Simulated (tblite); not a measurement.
Run report: Sn13H28S40, geometry relaxation (part 1 of 3)

Sn13H28S40, computed with GFN1-xTB geometry optimisation, gas phase (tblite 0.8.0).

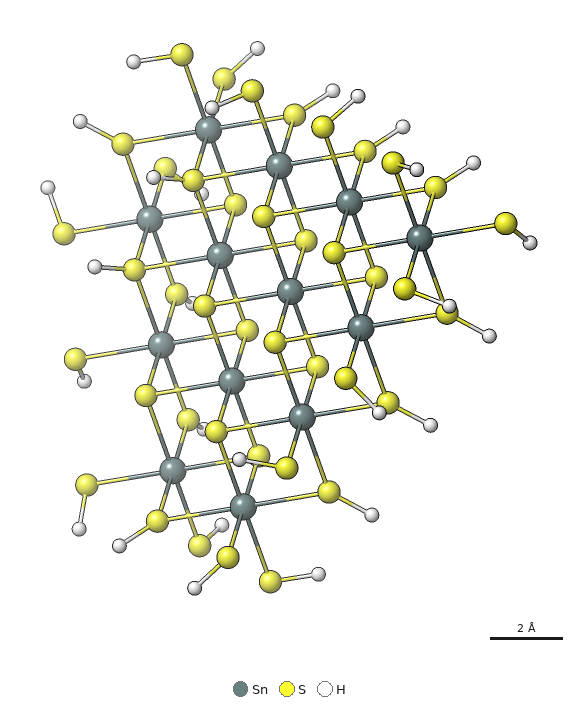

Figure 1. The input geometry (ball-and-stick view, seen at a tilt). Sticks mark near contacts.

## Results in brief

| quantity | value |
| --- | --- |
| outcome | converged |
| total energy | −5373.4953 eV |
| HOMO | −9.99 eV |
| LUMO | −9.23 eV |
| point group | C1 |
| dipole moment | 11.08 D |
| hardware | 8 CPU threads, shared host |
| wall time | 11 min (CPU time 12 min) |
| peak memory | 0.14 GiB |

## Input file
```
{"job": {"kind": "relax", "xc": "GFN1-xTB", "basis": "xTB"}, "charge": 0, "multiplicity": 1}
Sn    -0.593500    -2.502800     0.021700
Sn    -4.251600    -2.498400     0.016400
Sn    -2.418200    -5.664300     0.024300
Sn    -0.599100     3.825400     0.017100
Sn    -4.249400     3.819800     0.026700
Sn    -2.426700     0.659500     0.020700
Sn    -6.073300     0.661700     0.020000
Sn     3.055000    -2.498300     0.024800
Sn     1.229300    -5.664100     0.022900
Sn     6.698800     3.820200     0.024900
Sn     3.049500     3.819800     0.021200
Sn     4.874100     0.658000     0.023300
Sn     1.223200     0.660700     0.028300
S     -2.421200    -1.448000    -1.459400
S     -0.600600    -4.603200    -1.456500
S     -0.600300    -0.393100     1.509600
S     -2.423000    -3.552800     1.504200
S      1.225500    -1.450800    -1.457700
S      1.226000    -3.552900     1.505800
S     -6.070600    -1.446500    -1.454000
S     -4.250700    -4.604500    -1.455200
S     -4.249300    -0.392200     1.503100
S     -6.070000    -3.550100     1.509900
S     -2.427600    -7.773600    -1.458200
S     -0.597900    -6.713100     1.504200
S     -4.254500    -6.716600     1.505800
S     -2.422700     4.876900    -1.457400
S     -0.599000     1.714200    -1.455500
S     -0.597800     5.928700     1.501300
S     -2.422300     2.767700     1.506700
S      1.230200     4.875200    -1.457800
S      1.224700     2.768600     1.503500
S     -6.074400     4.874700    -1.458600
S     -4.246300     1.712300    -1.453000
S     -4.247200     5.930100     1.500000
S     -6.072900     2.769500     1.500400
S     -7.899200    -0.393600     1.499200
S     -7.897500     1.716100    -1.459300
S      4.877700    -1.451300    -1.456800
S      3.046800    -4.604900    -1.455500
S      3.051500    -0.396000     1.507100
S      4.882500    -3.560300     1.507000
S      1.231500    -7.768300    -1.460300
S      3.054200    -6.716200     1.501500
S      8.522900     4.876300    -1.454300
S      4.874700     4.876200    -1.460100
S      6.704000     1.713700    -1.457300
S      6.701300     5.930900     1.505600
S      8.528200     2.767700     1.503500
S      4.878500     2.768000     1.505300
S      3.050700     1.706300    -1.453600
S      3.058200     5.929600     1.503000
S      6.701200    -0.394100     1.503400
H      8.048200     6.117300     1.634200
H      2.392400    -7.842300     1.922200
H     -8.540200     0.744000     1.926100
H     -5.407000     5.994700    -1.875900
H      1.904300    -7.280300    -2.548000
H      8.215400     4.294200    -2.654300
H      7.341900    -1.162000     0.568300
H      9.512700     2.603600     0.572100
H      4.220600    -3.580900     2.701800
H      3.053300     6.895500     0.533100
H     -4.923700     5.450400     2.595100
H     -7.581500     1.137200    -2.656300
H     -0.603300     5.344700     2.743300
H     -6.712300    -4.321900     0.568100
H     -3.586100    -7.843100     1.926600
H     -3.102500    -7.293200    -2.552300
H      1.223900     5.665800    -2.566800
H      7.388700     1.312400    -2.569400
H     -4.938300    -5.009300    -2.570100
H     -6.759600     3.163300     2.623600
H      5.565100    -1.839700    -2.571200
H      3.744400    -5.005300    -2.576400
H     -2.416100     5.667600    -2.573300
H      4.874500     5.668600    -2.572000
H     -6.760900    -1.842600    -2.567300
H     -0.598800    -7.513900     2.615900
H     -2.425400     2.762300     2.875800
H     -4.249900    -0.394600     2.873300
```

The first line tells a small driver script what to run in tblite; the rest is the geometry in Å.

Launch command:
```bash
OMP_NUM_THREADS=8 python <driver script> task.json out
```

## The program's output
```
step      E/eV     max force
  0   -5362.31047    2.474
  1   -5363.49785    2.005
  2   -5364.93383    1.604
  3   -5365.47924    1.424
  4   -5366.29120    1.037
  5   -5366.54571    0.864
  6   -5367.05454    0.791
  7   -5367.19600    0.503
  8   -5367.34352    0.508
  9   -5367.47039    0.519
 10   -5367.66849    0.544
 11   -5367.80393    0.707
 12   -5367.95536    0.747
 13   -5368.16764    0.836
 14   -5368.44757    0.978
 15   -5368.77620    1.111
 16   -5369.09684    0.880
 17   -5369.31767    0.677
 18   -5369.47287    0.554
 19   -5369.59946    1.073
 20   -5369.77499    1.103
 21   -5369.94568    0.687
 22   -5370.21268    0.505
 23   -5370.34336    0.534
 24   -5370.54049    0.533
 25   -5370.70676    0.655
 26   -5370.87271    1.191
 27   -5371.10237    0.883
 28   -5371.27961    0.713
 29   -5371.50368    0.459
 30   -5371.59988    0.445
 31   -5371.77027    0.702
 32   -5371.85580    0.853
 33   -5371.96903    0.521
 34   -5372.07338    0.335
 35   -5372.14970    0.396
 36   -5372.19349    0.378
 37   -5372.25659    0.345
 38   -5372.31020    0.364
 39   -5372.36262    0.343
 40   -5372.40467    0.319
 41   -5372.44387    0.252
 42   -5372.47829    0.292
 43   -5372.50512    0.282
 44   -5372.52861    0.278
 45   -5372.54869    0.271
 46   -5372.56921    0.225
 47   -5372.58571    0.167
 48   -5372.60459    0.193
 49   -5372.61713    0.215
 50   -5372.63772    0.193
 51   -5372.65135    0.149
 52   -5372.66298    0.149
 53   -5372.67330    0.165
 54   -5372.68520    0.176
 55   -5372.69763    0.180
 56   -5372.71015    0.184
 57   -5372.72184    0.173
 58   -5372.73252    0.164
 59   -5372.74260    0.182
 60   -5372.75391    0.205
 61   -5372.76792    0.236
 62   -5372.78371    0.211
 63   -5372.79676    0.245
 64   -5372.80956    0.169
 65   -5372.81957    0.182
 66   -5372.83580    0.158
 67   -5372.84879    0.177
 68   -5372.86585    0.200
 69   -5372.88080    0.204
 70   -5372.89602    0.387
 71   -5372.87716    0.763
 72   -5372.92102    0.181
 73   -5372.93280    0.148
 74   -5372.96846    0.316
 75   -5372.97963    0.155
 76   -5372.99535    0.150
 77   -5373.01044    0.145
 78   -5373.02039    0.182
 79   -5373.03539    0.195
 80   -5373.05080    0.170
 81   -5373.06297    0.199
 82   -5373.07104    0.162
 83   -5373.07672    0.348
 84   -5373.08613    0.130
 85   -5373.09519    0.114
 86   -5373.10310    0.153
 87   -5373.11156    0.158
 88   -5373.11992    0.155
 89   -5373.12772    0.101
 90   -5373.13286    0.122
 91   -5373.13952    0.166
 92   -5373.14591    0.189
 93   -5373.15246    0.142
 94   -5373.15820    0.108
 95   -5373.16558    0.119
 96   -5373.17239    0.153
 97   -5373.18013    0.181
 98   -5373.18676    0.177
 99   -5373.19450    0.139
100   -5373.20168    0.115
101   -5373.20965    0.106
102   -5373.21404    0.108
103   -5373.22065    0.124
104   -5373.22613    0.144
105   -5373.23142    0.118
106   -5373.23524    0.099
107   -5373.23827    0.124
108   -5373.24130    0.099
109   -5373.24420    0.094
110   -5373.24760    0.080
111   -5373.25018    0.093
112   -5373.25432    0.087
113   -5373.25773    0.081
114   -5373.26138    0.080
115   -5373.26523    0.083
116   -5373.26953    0.086
117   -5373.27327    0.070
118   -5373.27635    0.086
119   -5373.27881    0.118
120   -5373.28245    0.076
121   -5373.28744    0.082
122   -5373.29217    0.109
123   -5373.29621    0.105
124   -5373.30071    0.098
125   -5373.30480    0.093
126   -5373.30803    0.161
127   -5373.31173    0.147
128   -5373.31709    0.108
129   -5373.32504    0.116
130   -5373.32818    0.100
131   -5373.33194    0.100
132   -5373.33495    0.087
133   -5373.33863    0.083
134   -5373.34151    0.082
135   -5373.34430    0.076
136   -5373.34634    0.052
137   -5373.34818    0.059
138   -5373.34999    0.063
139   -5373.35182    0.067
140   -5373.35373    0.065
141   -5373.35573    0.057
142   -5373.35763    0.062
143   -5373.35950    0.069
144   -5373.36154    0.083
145   -5373.36405    0.094
146   -5373.36658    0.078
147   -5373.36858    0.071
148   -5373.36996    0.058
149   -5373.37120    0.046
150   -5373.37252    0.060
151   -5373.37409    0.072
152   -5373.37561    0.065
153   -5373.37713    0.065
154   -5373.37852    0.058
155   -5373.37976    0.046
156   -5373.38083    0.049
157   -5373.38202    0.048
158   -5373.38333    0.052
159   -5373.38468    0.052
160   -5373.38578    0.059
161   -5373.38678    0.057
162   -5373.38771    0.042
163   -5373.38883    0.048
164   -5373.38972    0.055
165   -5373.39077    0.055
166   -5373.39160    0.042
167   -5373.39223    0.036
168   -5373.39278    0.038
169   -5373.39349    0.057
170   -5373.39443    0.070
171   -5373.39536    0.062
172   -5373.39618    0.066
173   -5373.39681    0.035
174   -5373.39757    0.050
175   -5373.39812    0.060
176   -5373.39889    0.051
177   -5373.39951    0.037
178   -5373.40021    0.032
179   -5373.40093    0.043
180   -5373.40172    0.048
181   -5373.40257    0.043
182   -5373.40356    0.045
183   -5373.40466    0.057
184   -5373.40573    0.047
185   -5373.40606    0.213
186   -5373.40743    0.046
187   -5373.40828    0.042
188   -5373.41064    0.052
189   -5373.41179    0.103
190   -5373.41376    0.135
191   -5373.41620    0.117
192   -5373.41929    0.174
193   -5373.42079    0.209
194   -5373.42398    0.236
195   -5373.42706    0.118
196   -5373.43046    0.097
197   -5373.43480    0.112
198   -5373.43764    0.108
199   -5373.44114    0.076
200   -5373.44404    0.103
201   -5373.44686    0.176
202   -5373.45029    0.109
203   -5373.45482    0.134
204   -5373.45730    0.108
205   -5373.45889    0.080
206   -5373.46018    0.062
207   -5373.46123    0.049
208   -5373.46243    0.063
209   -5373.46369    0.057
210   -5373.46484    0.070
211   -5373.46569    0.057
212   -5373.46635    0.042
213   -5373.46691    0.038
214   -5373.46749    0.051
215   -5373.46800    0.051
216   -5373.46847    0.037
217   -5373.46891    0.027
218   -5373.46933    0.032
219   -5373.46975    0.047
220   -5373.47015    0.040
221   -5373.47049    0.027
222   -5373.47075    0.030
223   -5373.47098    0.030
224   -5373.47121    0.024
225   -5373.47144    0.023
226   -5373.47168    0.030
227   -5373.47194    0.032
228   -5373.47222    0.027
229   -5373.47250    0.021
230   -5373.47275    0.028
231   -5373.47297    0.028
232   -5373.47319    0.034
233   -5373.47343    0.037
234   -5373.47371    0.042
235   -5373.47400    0.034
236   -5373.47430    0.028
237   -5373.47461    0.030
238   -5373.47497    0.030
239   -5373.47535    0.030
240   -5373.47571    0.028
241   -5373.47599    0.022
242   -5373.47624    0.023
243   -5373.47648    0.033
244   -5373.47680    0.030
245   -5373.47720    0.036
246   -5373.47766    0.030
247   -5373.47809    0.028
248   -5373.47849    0.030
249   -5373.47880    0.031
250   -5373.47914    0.068
251   -5373.47952    0.041
252   -5373.48009    0.043
253   -5373.48080    0.028
254   -5373.48123    0.047
255   -5373.48197    0.036
256   -5373.48260    0.072
257   -5373.48316    0.033
258   -5373.48359    0.057
259   -5373.48403    0.050
260   -5373.48446    0.041
261   -5373.48482    0.038
262   -5373.48538    0.037
263   -5373.48599    0.040
264   -5373.48661    0.033
265   -5373.48709    0.077
266   -5373.48707    0.140
267   -5373.48789    0.041
268   -5373.48825    0.048
269   -5373.48872    0.058
270   -5373.48899    0.044
271   -5373.48933    0.032
272   -5373.48967    0.024
273   -5373.49002    0.024
274   -5373.49032    0.038
275   -5373.49054    0.052
276   -5373.49089    0.027
277   -5373.49126    0.025
278   -5373.49172    0.026
279   -5373.49198    0.026
280   -5373.49228    0.033
281   -5373.49252    0.023
282   -5373.49279    0.020
283   -5373.49305    0.020
284   -5373.49332    0.024
285   -5373.49357    0.025
286   -5373.49380    0.029
287   -5373.49405    0.031
288   -5373.49432    0.026
289   -5373.49462    0.028
290   -5373.49486    0.024
291   -5373.49509    0.029
292   -5373.49528    0.020
```

Hardware: 8 threads of Intel Xeon Platinum 8488C. The machine was shared with other jobs.
